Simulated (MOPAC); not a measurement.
Geometry relaxation, with input and output: BCl2

The run: geometry relaxation of BCl2, multiplicity 2, SMILES Cl[B]Cl. Method and program: PM6-D3H4X, unrestricted, dispersion D3H4X, COSMO solvent acetone (MOPAC 23.2.5).

The geometry comes from this level: PBE0-D4/def2-TZVP.

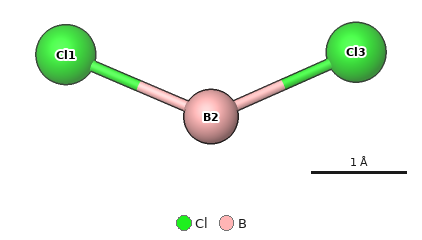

The structure as given in the input (ball-and-stick view, seen at a tilt; atoms are numbered from 1 in the order of the input). Bond lengths as drawn: B–Cl 1.72 Å.

Input (calc.py):
```python
from ase.calculators.mopac import MOPAC
from ase.optimize import BFGS
from ase.io import read

atoms = read("mol.xyz")
calc = MOPAC(label="job", method="PM6-D3H4X", task="1SCF GRADIENTS EPS=20.5 THREADS=1 AUX(PRECISION=6) UHF DOUBLET")
atoms.calc = calc
opt = BFGS(atoms, trajectory="opt.traj")
done = opt.run(fmax=0.05, steps=80)
print("converged:", done)
epot = atoms.get_potential_energy()
print("E =", round(epot, 6), "eV")
print("dipole (e A):", atoms.get_dipole_moment().round(4))
print("final positions (A):")
for atom in atoms:
    print(f"{atom.symbol:2s} {atom.x:11.6f} {atom.y:11.6f} {atom.z:11.6f}")
```

File mol.xyz:
```
3

Cl     0.371500    -1.525600     0.030000
B     -0.463900    -0.050300    -0.256900
Cl     0.081500     1.511100     0.213700
```

Launched with:
```bash
export ASE_MOPAC_COMMAND="mopac PREFIX.mop > /dev/null 2>&1"
python calc.py
```

The program's output:
```
Step          Energy          fmax
BFGS:    0        -1.016172        0.437862
BFGS:    1        -1.020854        0.392894
BFGS:    2        -1.061729        0.317504
BFGS:    3        -1.069373        0.236454
BFGS:    4        -1.072695        0.111291
BFGS:    5        -1.073322        0.047051
converged: True
E = -1.073322 eV
dipole (e A): [-0.0316 -0.0019 -0.0173]
final positions (A):
Cl    0.315211   -1.603898   -0.010361
B    -0.336677   -0.042306   -0.186641
Cl    0.010567    1.581404    0.183803
```

Trajectory as extended XYZ (Å, eV, eV/Å), 6 frames, from step=0 to step=5:
```
3
Properties=species:S:1:pos:R:3:forces:R:3 step=0 energy=-1.01617
Cl    0.3715   -1.5256    0.0300   -0.1785  -0.1508  -0.1161
B    -0.4639   -0.0503   -0.2569    0.3831   0.0201   0.2110
Cl    0.0815    1.5111    0.2137   -0.2046   0.1307  -0.0949
3
Properties=species:S:1:pos:R:3:forces:R:3 step=1 energy=-1.02085
Cl    0.3690   -1.5278    0.0283   -0.1559  -0.1731  -0.1065
B    -0.4584   -0.0500   -0.2539    0.3435   0.0202   0.1896
Cl    0.0786    1.5130    0.2123   -0.1876   0.1529  -0.0832
3
Properties=species:S:1:pos:R:3:forces:R:3 step=2 energy=-1.06173
Cl    0.3337   -1.5659    0.0044    0.0540  -0.3128  -0.0074
B    -0.3810   -0.0455   -0.2112   -0.0425   0.0186  -0.0214
Cl    0.0364    1.5466    0.1936   -0.0115   0.2942   0.0288
3
Properties=species:S:1:pos:R:3:forces:R:3 step=3 energy=-1.06937
Cl    0.3215   -1.5854   -0.0046    0.0672  -0.2265   0.0091
B    -0.3529   -0.0435   -0.1956   -0.0857   0.0060  -0.0466
Cl    0.0205    1.5641    0.1870    0.0185   0.2205   0.0375
3
Properties=species:S:1:pos:R:3:forces:R:3 step=4 energy=-1.07269
Cl    0.3149   -1.6005   -0.0101    0.0437  -0.0970   0.0104
B    -0.3369   -0.0423   -0.1867   -0.0669  -0.0086  -0.0366
Cl    0.0110    1.5779    0.1836    0.0232   0.1056   0.0262
3
Properties=species:S:1:pos:R:3:forces:R:3 step=5 energy=-1.07332
Cl    0.3152   -1.6039   -0.0104    0.0236  -0.0381   0.0062
B    -0.3367   -0.0423   -0.1866   -0.0377  -0.0045  -0.0204
Cl    0.0106    1.5814    0.1838    0.0141   0.0426   0.0142
```

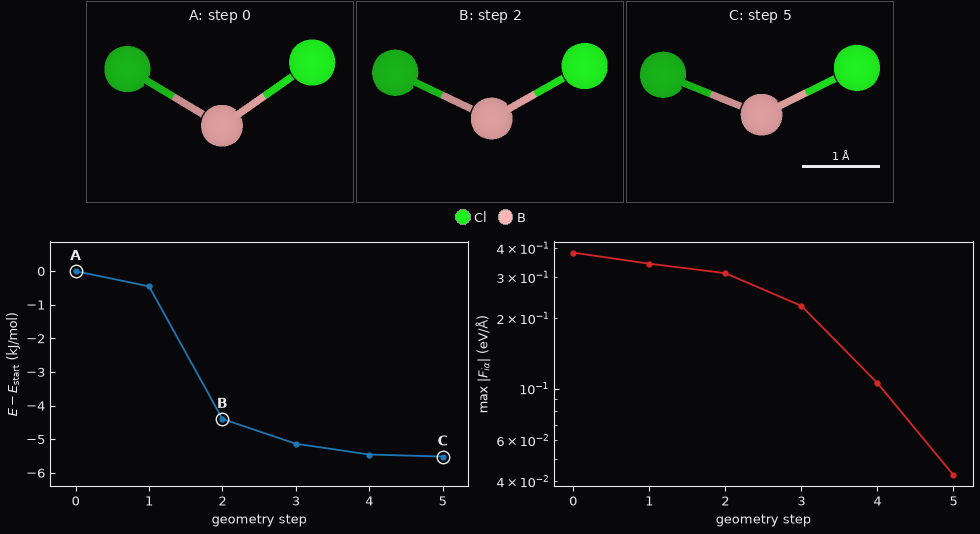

Frames of the relaxation (ball-and-stick view, seen at a tilt) above the curves, on which the letters mark them (steps are counted from 0).

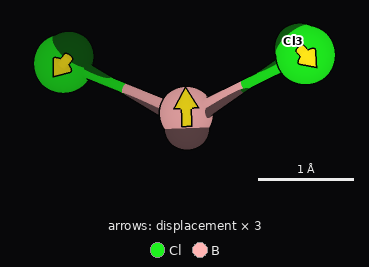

Start (faint) and end (solid) with the displacements as yellow arrows, magnified 3 times (ball-and-stick view, seen at a tilt). The two geometries are laid on each other by the best rigid fit. The largest move after the best rigid fit is that of B2, 0.15 Å. Largest moves by element: B 0.15 Å, Cl 0.10 Å. Among the contacts that change: B2–Cl3 1.720 → 1.701 Å. Among the angles that change: Cl1–B2–Cl3 125.4° → 140.8°. The energy falls by 5.51 kJ/mol in 5 geometry steps. The largest force component goes from 0.38 to 0.043 eV/Å. (Atoms are counted from 1 in the order of the input.)

Key numbers:

```csv
quantity,value
outcome,converged
total energy,−20.757014 hartree
dispersion energy,−0.000014 hartree
heat of formation,−24.75 kcal/mol
basis functions,22
largest force,0.047 eV/Å
⟨S²⟩,0.754
dipole moment,0.17 D
hardware,"1 thread of Arm Neoverse V1, 24 GiB of memory available, shared host"
wall time,1 s
peak memory,0.12 GiB
```

Remarks:

MOPAC's energies along a path are heats of formation.
